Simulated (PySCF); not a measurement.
Geometry relaxation, with input and output: C₂H₈O₃Si₃

- system: C₂H₈O₃Si₃, SMILES C=C[SiH]1O[SiH2]O[SiH2]O1
- method: PBE0-D3(BJ)/def2-SVP geometry optimisation, gas phase (PySCF 2.14.0)

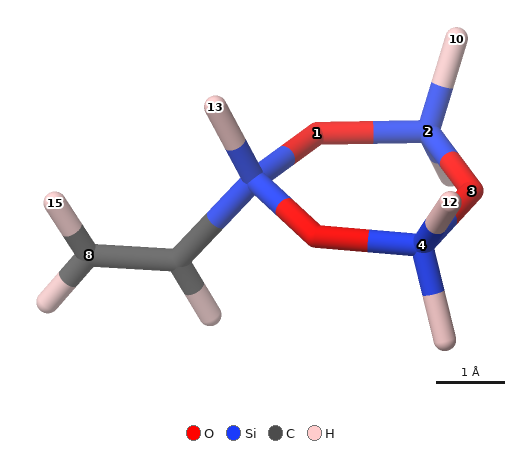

The starting structure (stick view, seen at a tilt; atoms are numbered from 1 in the order of the input). Bond lengths as drawn: C–C 1.32 Å, C–H 1.06 to 1.10 Å, C–Si 1.88 Å, H–Si 1.44 to 1.47 Å and O–Si 1.59 to 1.66 Å.

**The input**
```
{"job": {"xc": "PBE0", "basis": "def2-SVP", "d3": "d3bj", "grid": 2, "kind": "geom", "shake": 0.01}, "charge": 0, "multiplicity": 1}
O     -0.364431     0.073269     1.360176
Si    -1.904200     0.680359     1.320367
O     -2.190627     1.366246    -0.135098
Si    -1.179240     1.525121    -1.433606
O      0.227301     0.844295    -1.120414
Si     0.802043     0.147268     0.239521
C      1.299240    -1.622513    -0.176598
C      2.517856    -2.115850    -0.015459
H     -2.795760    -0.450226     1.449543
H     -1.973993     1.745414     2.321321
H     -1.823603     0.736032    -2.487416
H     -0.985389     2.946913    -1.618854
H      1.801843     1.042598     0.759477
H      0.503830    -2.266694    -0.575815
H      3.302170    -1.536410     0.388279
H      2.751508    -3.127137    -0.253279
```

The first line tells a small driver script what to run in PySCF; the rest is the geometry in Å.

Run on 1 CPU thread, shared host.

Command:
```bash
OMP_NUM_THREADS=1 python <driver script> task.json out
```

**What the program printed**
```
step   0  E = -1174.20581381  max force = 0.038808
step   1  E = -1174.22253561  max force = 0.006424
step   2  E = -1174.22295951  max force = 0.003733
step   3  E = -1174.22313790  max force = 0.001007
step   4  E = -1174.22315813  max force = 0.000550
step   5  E = -1174.22316048  max force = 0.000399
optimisation converged
```

**Trajectory as extended XYZ (Å, eV, eV/Å), 6 frames, from step=0 to step=5**
```
16
Properties=species:S:1:pos:R:3:forces:R:3 step=0 energy=-31951.76767
O    -0.3644    0.0733    1.3602   -0.9580  -0.0167   0.6716
Si   -1.9042    0.6804    1.3204    0.1917   0.0744   0.4245
O    -2.1906    1.3662   -0.1351   -0.0928   0.2191  -0.2152
Si   -1.1792    1.5251   -1.4336   -1.9956   0.3818  -0.5567
O     0.2273    0.8443   -1.1204    1.3933  -0.4837  -0.2752
Si    0.8020    0.1473    0.2395    1.3030  -1.6563  -0.2685
C     1.2992   -1.6225   -0.1766   -0.6451   1.0165   0.0463
C     2.5179   -2.1159   -0.0155   -0.7501  -0.1444  -0.1366
H    -2.7958   -0.4502    1.4495   -0.6399  -0.5059   0.3653
H    -1.9740    1.7454    2.3213   -0.2426   0.1570   0.4917
H    -1.8236    0.7360   -2.4874   -0.1349   0.1274  -0.6161
H    -0.9854    2.9469   -1.6188    0.0398   0.7594  -0.4581
H     1.8018    1.0426    0.7595    1.0093   0.3071   0.2873
H     0.5038   -2.2667   -0.5758    0.0163  -0.0129  -0.0222
H     3.3022   -1.5364    0.3883    1.2144   0.8902   0.5411
H     2.7515   -3.1271   -0.2533    0.2911  -1.1129  -0.2791
16
Properties=species:S:1:pos:R:3:forces:R:3 step=1 energy=-31952.22269
O    -0.4131    0.0691    1.3542   -0.0691   0.0322  -0.0189
Si   -1.9609    0.6877    1.3627    0.3020   0.0629  -0.3176
O    -2.2199    1.3847   -0.1307    0.0420  -0.0024   0.0537
Si   -1.2509    1.5543   -1.4796   -0.1811  -0.1949   0.3304
O     0.1956    0.8279   -1.1272    0.1861  -0.0773   0.0274
Si    0.8263    0.0992    0.2370   -0.2090  -0.0814  -0.0822
C     1.3611   -1.6327   -0.1660   -0.2163   0.1203  -0.0213
C     2.5946   -2.1171    0.0014   -0.0330   0.0170   0.0731
H    -2.9227   -0.4204    1.5591   -0.0883  -0.0451   0.0536
H    -2.0685    1.7270    2.4178   -0.0457  -0.0069   0.0294
H    -1.8913    0.8481   -2.6178    0.0049   0.0535  -0.0634
H    -1.0381    2.9950   -1.7457    0.0006   0.0919  -0.0769
H     1.9327    0.9263    0.7613    0.1730   0.0284   0.0496
H     0.5870   -2.2991   -0.5708    0.0255  -0.0355  -0.0179
H     3.4057   -1.5106    0.4122    0.0843   0.1025   0.0173
H     2.8508   -3.1509   -0.2459    0.0241  -0.0652  -0.0361
16
Properties=species:S:1:pos:R:3:forces:R:3 step=2 energy=-31952.23423
O    -0.4151    0.0451    1.3460   -0.0556   0.0670   0.0200
Si   -1.9477    0.6906    1.3623    0.0912  -0.0145  -0.0585
O    -2.2084    1.3996   -0.1199    0.0228   0.0096  -0.0133
Si   -1.2440    1.5529   -1.4690   -0.0697  -0.0226   0.0922
O     0.1961    0.8014   -1.1352    0.0634   0.0249   0.0042
Si    0.8167    0.0583    0.2229   -0.1920  -0.0156  -0.0660
C     1.3192   -1.6730   -0.1850   -0.0090   0.1532   0.0482
C     2.5776   -2.0780    0.0131   -0.0089  -0.1145  -0.0523
H    -2.9368   -0.3986    1.5681   -0.0102   0.0038   0.0167
H    -2.0393    1.7244    2.4258   -0.0202  -0.0045   0.0108
H    -1.8997    0.8770   -2.6185    0.0044   0.0186  -0.0144
H    -1.0063    2.9943   -1.7407   -0.0086   0.0048  -0.0222
H     1.9594    0.8514    0.7456    0.0351  -0.0490  -0.0039
H     0.5678   -2.3638   -0.5924    0.1062  -0.0321   0.0239
H     3.3373   -1.3974    0.4151    0.0262  -0.0227   0.0090
H     2.9116   -3.0957   -0.2163    0.0249  -0.0064   0.0054
16
Properties=species:S:1:pos:R:3:forces:R:3 step=3 energy=-31952.23908
O    -0.4205    0.0506    1.3448   -0.0038   0.0264  -0.0097
Si   -1.9510    0.6954    1.3612   -0.0219  -0.0314   0.0518
O    -2.2154    1.4050   -0.1180    0.0130   0.0108  -0.0303
Si   -1.2523    1.5568   -1.4657   -0.0242   0.0408  -0.0228
O     0.1908    0.8060   -1.1372    0.0194   0.0008   0.0186
Si    0.8093    0.0609    0.2200    0.0191   0.0243   0.0001
C     1.3331   -1.6660   -0.1789    0.0128  -0.0132   0.0045
C     2.5878   -2.0897    0.0127    0.0014   0.0173  -0.0194
H    -2.9428   -0.3925    1.5723    0.0154   0.0146  -0.0023
H    -2.0477    1.7273    2.4268   -0.0008  -0.0037   0.0000
H    -1.9068    0.8881   -2.6204    0.0017  -0.0019   0.0063
H    -1.0163    2.9993   -1.7424   -0.0034  -0.0227   0.0042
H     1.9599    0.8469    0.7424   -0.0190  -0.0252  -0.0099
H     0.5901   -2.3640   -0.5857    0.0151  -0.0344  -0.0018
H     3.3631   -1.4243    0.4130   -0.0143  -0.0209   0.0009
H     2.9070   -3.1115   -0.2228   -0.0106   0.0184   0.0097
16
Properties=species:S:1:pos:R:3:forces:R:3 step=4 energy=-31952.23963
O    -0.4216    0.0501    1.3421    0.0048   0.0159  -0.0069
Si   -1.9504    0.6982    1.3632   -0.0140  -0.0157   0.0283
O    -2.2145    1.4107   -0.1153    0.0070   0.0079  -0.0114
Si   -1.2539    1.5615   -1.4646   -0.0115   0.0129  -0.0159
O     0.1882    0.8056   -1.1398    0.0080   0.0024   0.0133
Si    0.8061    0.0558    0.2149    0.0055  -0.0066  -0.0067
C     1.3318   -1.6725   -0.1829   -0.0122   0.0182   0.0043
C     2.5886   -2.0873    0.0125    0.0090  -0.0142   0.0015
H    -2.9436   -0.3872    1.5745    0.0031   0.0026  -0.0028
H    -2.0439    1.7279    2.4311    0.0017  -0.0003  -0.0009
H    -1.9122    0.8957   -2.6185   -0.0007  -0.0044   0.0031
H    -1.0149    3.0024   -1.7411    0.0016  -0.0046   0.0033
H     1.9599    0.8353    0.7362   -0.0013  -0.0075  -0.0017
H     0.5961   -2.3788   -0.5890    0.0117  -0.0110  -0.0020
H     3.3601   -1.4206    0.4170   -0.0111   0.0045  -0.0054
H     2.9125   -3.1082   -0.2183   -0.0015   0.0000  -0.0002
16
Properties=species:S:1:pos:R:3:forces:R:3 step=5 energy=-31952.23969
O    -0.4218    0.0500    1.3403    0.0080   0.0064  -0.0009
Si   -1.9492    0.7006    1.3658   -0.0033  -0.0027   0.0005
O    -2.2125    1.4164   -0.1120    0.0014   0.0052   0.0039
Si   -1.2543    1.5655   -1.4630   -0.0014  -0.0082  -0.0047
O     0.1865    0.8050   -1.1413    0.0003   0.0042   0.0056
Si    0.8040    0.0507    0.2109   -0.0059  -0.0156  -0.0071
C     1.3291   -1.6785   -0.1859   -0.0205  -0.0062  -0.0092
C     2.5874   -2.0876    0.0112    0.0052   0.0193   0.0122
H    -2.9443   -0.3826    1.5760   -0.0026  -0.0033  -0.0019
H    -2.0393    1.7286    2.4355    0.0020   0.0008  -0.0002
H    -1.9165    0.9015   -2.6158   -0.0010  -0.0028   0.0012
H    -1.0113    3.0054   -1.7391    0.0026   0.0045   0.0009
H     1.9617    0.8237    0.7311    0.0068   0.0033   0.0023
H     0.5989   -2.3910   -0.5912   -0.0047   0.0033   0.0008
H     3.3515   -1.4122    0.4143    0.0162  -0.0080  -0.0002
H     2.9184   -3.1071   -0.2150   -0.0032  -0.0002  -0.0030
```

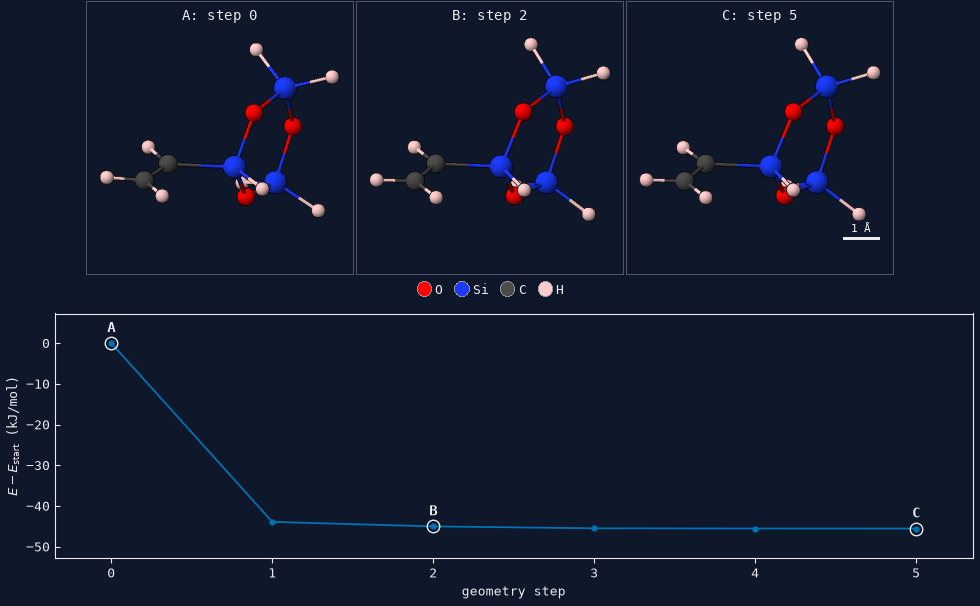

Frames of the relaxation (ball-and-stick view, seen at a tilt) above the curves, on which the letters mark them (steps are counted from 0).

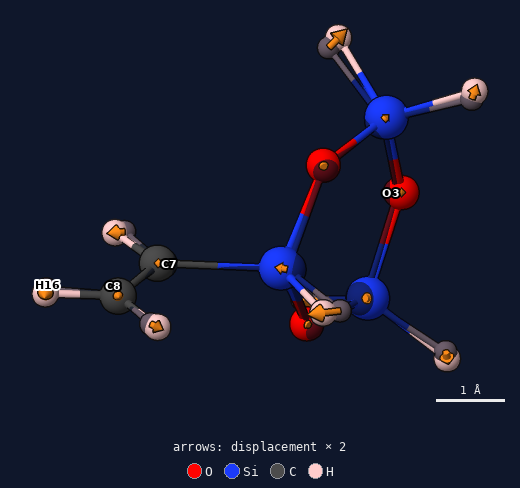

Start (faint) and end (solid) with the displacements as orange arrows, magnified 2 times (ball-and-stick view, seen at a tilt). The two geometries are laid on each other by the best rigid fit. Over 5 geometry steps the energy falls by 45.5 kJ/mol. The largest force component goes from 2 to 0.021 eV/Å. The atom that moves furthest after the best rigid fit is H13 (0.28 Å). By element the largest moves are H 0.28 Å, Si 0.10 Å, C 0.07 Å, O 0.07 Å. Distances before and after: Si4–O5 1.594 → 1.661 Å, O1–Si6 1.619 → 1.667 Å, Si6–H13 1.439 → 1.486 Å, C8–H15 1.055 → 1.097 Å. Among the angles that change: C7–Si6–H13 118.7° → 109.9°, H11–Si4–H12 119.7° → 111.2°, H9–Si2–H10 118.6° → 111.2°. (Atoms are counted from 1 in the order of the input.)

**Key numbers**

- outcome: converged
- total energy: −1174.223160 hartree
- dipole moment: 0.98 D
- point group: Cs
- wall time: 2.9 min
- peak memory: 0.82 GiB

Hardware: one thread of Arm Neoverse N1. The machine was shared with other jobs.
